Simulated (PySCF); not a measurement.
AlSb (charge +1, quartet)

```json
{"atom": "Al", "x (Å)": "0.0000", "y (Å)": "0.0000", "z (Å)": "-2.2990"}
{"atom": "Sb", "x (Å)": "0.0000", "y (Å)": "0.0000", "z (Å)": "0.5130"}
```

Core potentials replace the inner electrons of Sb.

Computed with PBE0/def2-TZVPPD, non-relativistic Hamiltonian with scalar-relativistic core potentials where named, at a bond length of 2.812 Å in PySCF.

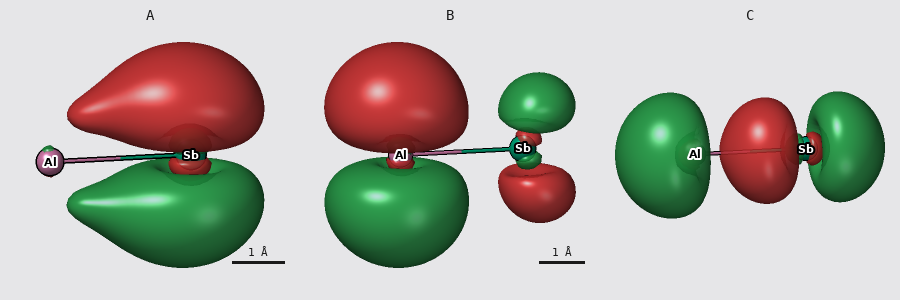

Figure 1. Three frontier α-spin orbitals, each drawn at the value that holds 80 % of its norm (green and red are the two phases), in no order; of a degenerate pair one member is drawn.

Q: Name the orbitals and rank them from lowest to highest energy.

A: Orbital A: π, occupied in this spin, −11.91 eV; mainly on Sb (90 %).
Orbital C: σ, occupied in this spin, −11.87 eV; shared between the atoms (Al 50 %, Sb 50 %).
Orbital B: π, empty in this spin, −7.26 eV; mainly on Al (90 %).

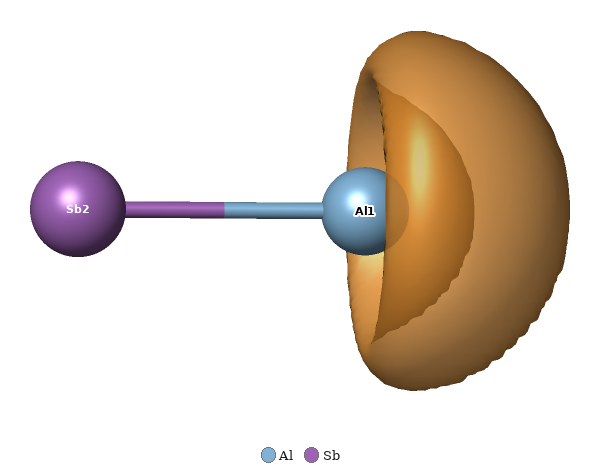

Figure 2. Isosurface of the ELF at 0.85 (orange), seen from one side. Core shells and regions of very low density are left out.

Q: Describe the localisation domains.

A: The ELF exceeds this value in one lobe on Al, pointing away from the bonds (non-bonding electrons).


Al–Sb (2.81 Å): the ELF is about 0.70 at the midpoint.
